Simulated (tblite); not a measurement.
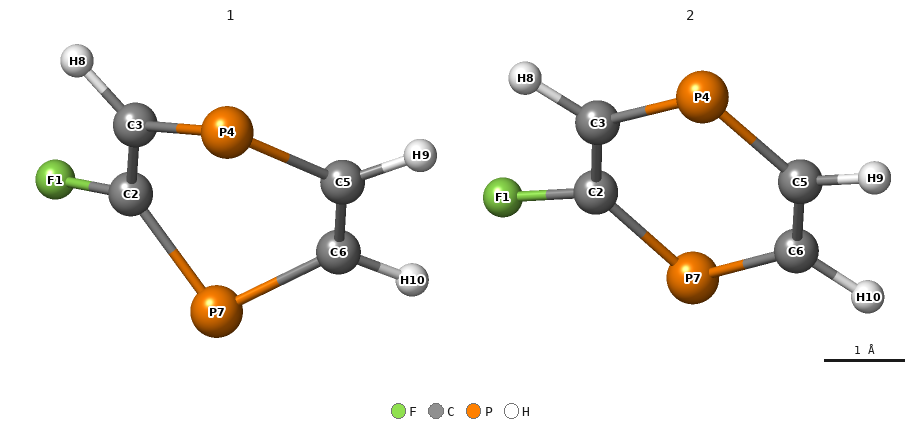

Two geometries of C$_{4}$H$_{3}$FP$_{2}$, drawn at one scale. One is the start of a relaxation, the other its converged end. Style: ball-and-stick. Shown from a free direction.

Method: GFN2-xTB geometry optimisation, gas phase (tblite 0.8.0). 

> Which one is relaxed?

Structure 2 is the relaxed one. The energy falls by 0.978 eV in 34 geometry steps. The largest move after the best rigid fit is that of P7, 0.64 Å. By element the largest moves are P 0.64 Å, F 0.36 Å, H 0.34 Å, C 0.07 Å. Near-neighbour distances that change, for instance: C3–P4 1.835 → 1.736 Å, C2–P7 1.841 → 1.746 Å, C6–P7 1.832 → 1.738 Å, F1–C2 1.334 → 1.360 Å. Bond angles that change, for instance: C3–C2–P7 124.2° → 131.4°, C3–P4–C5 96.9° → 101.9°, C5–C6–P7 125.0° → 129.7°. Groups turn about C2–P7 by about 35°, C6–P7 by about 35°, C3–P4 by about 35°.
